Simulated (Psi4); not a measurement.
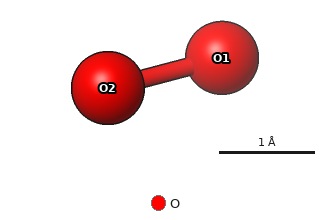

Figure 1. The structure (ball-and-stick view, seen at a tilt; atoms are numbered from 1 in the order of the input). Bond lengths as drawn: O–O 1.34 Å.

## O$_{2}$ (charge −1): excited-state calculation

System: O$_{2}$ (superoxide), charge −1, multiplicity 2, SMILES [O][O-].
Method: TDDFT (HSE06)/pcSseg-2, UKS (Psi4 1.11).

The geometry comes from this level: GFN2-xTB.

Input file (calc.dat)
```
memory 1600 MB

molecule m {
  -1 2
  O
  O 1 1.34148
  symmetry c1
}

set globals {
  basis                   pcSseg-2
  reference               uks
  scf_type                df
  tdscf_states            3
  tdscf_tda               false
  scf_initial_accelerator none
  dft_omega               0.2
  dft_nuclear_scheme      treutler
}

E, wfn = energy('td-hse06', return_wfn=True)
print_variables()
```

Run on 1 thread of AMD EPYC (Zen 4), 16 GiB of memory available, shared host.

Launch command:
```bash
psi4 -n 1 calc.dat calc.out
```

Output
```
Psi4 1.11 release

   => Loading Basis Set <=

    Name: PCSSEG-2
    Role: ORBITAL
    Keyword: BASIS

LibXCfunctional: set_omega is not defined for functional XC_HYB_GGA_XC_HSE06!

RuntimeError:
Fatal Error: LibXCfunctional: set_omega is not defined for functional XC_HYB_GGA_XC_HSE06!

Printing out the relevant lines from the Psithon --> Python processed input file:
    core.set_global_option("TDSCF_STATES", 3)
    core.set_global_option("TDSCF_TDA", "false")
    core.set_global_option("SCF_INITIAL_ACCELERATOR", "none")
    core.set_global_option("DFT_OMEGA", 0.2)
    core.set_global_option("DFT_NUCLEAR_SCHEME", "treutler")
--> E, wfn = energy('td-hse06', return_wfn=True)
    print_variables()

!----------------------------------------------------------------------------------!
!                                                                                  !
! Fatal Error: LibXCfunctional: set_omega is not defined for functional            !
!     XC_HYB_GGA_XC_HSE06!                                                         !
!                                                                                  !
!----------------------------------------------------------------------------------!

    Psi4 run time: 0:00:00.06
```

Outcome

- outcome: refused by the program

Diagnosis

Settings chosen away from the usual ones: scf_initial_accelerator set to none; dft_omega set to 0.2; dft_nuclear_scheme set to treutler. The program refused the input: “Fatal Error: LibXCfunctional: set_omega is not defined for functional XC_HYB_GGA_XC_HSE06!”

Run time: the Psi4 run behind this (2 atoms in its input) lasted 0.83 s of wall time on one thread of AMD EPYC 9R14 (Zen 4). The machine was shared, so the time is rough.
